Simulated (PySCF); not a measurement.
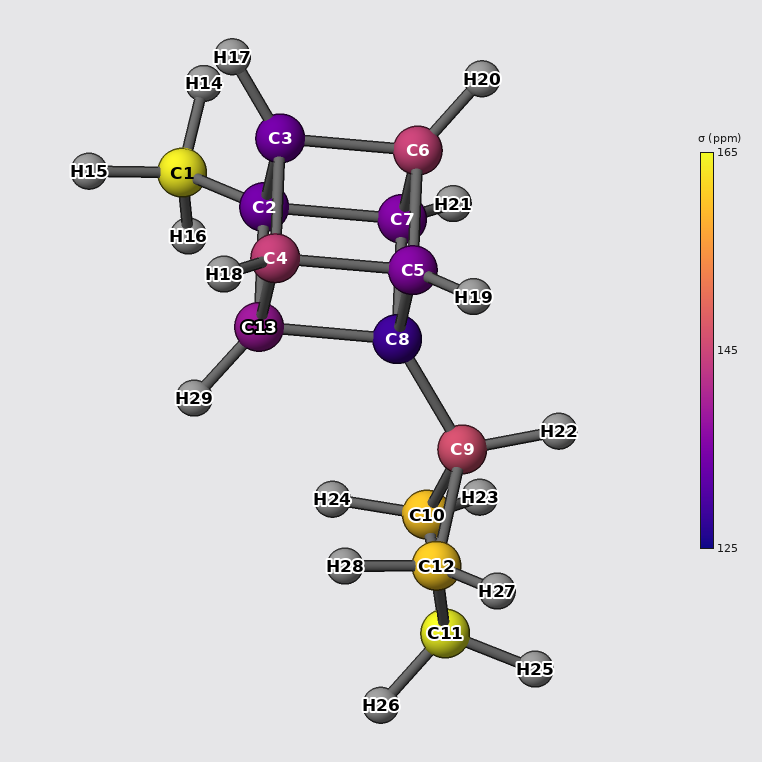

Atoms are coloured by their isotropic NMR shieldings (C only, the others grey). The geometry was computed by an optimisation with PBE0-D3(BJ)/def2-SVP. No frequency run is at hand to confirm it as a minimum. Method: GIAO PBE0/pcSseg-1 NMR shielding, non-relativistic, gas phase (PySCF 2.14.0).

List the isotropic NMR shieldings of the C atoms.

| atom | σ (ppm) |
| --- | --- |
| C1 | 164.0 |
| C2 | 134.0 |
| C3 | 134.2 |
| C4 | 144.5 |
| C5 | 136.0 |
| C6 | 144.7 |
| C7 | 135.8 |
| C8 | 129.0 |
| C9 | 146.5 |
| C10 | 160.3 |
| C11 | 164.6 |
| C12 | 160.7 |
| C13 | 138.9 |

The PBE0/pcSseg-1 NMR shielding run behind this (29 atoms in its input) took 55 s of wall time on 2 threads of Intel Xeon 6975P-C, with a peak memory of 2.1 GiB. The host was shared with other jobs, which can slow a run.
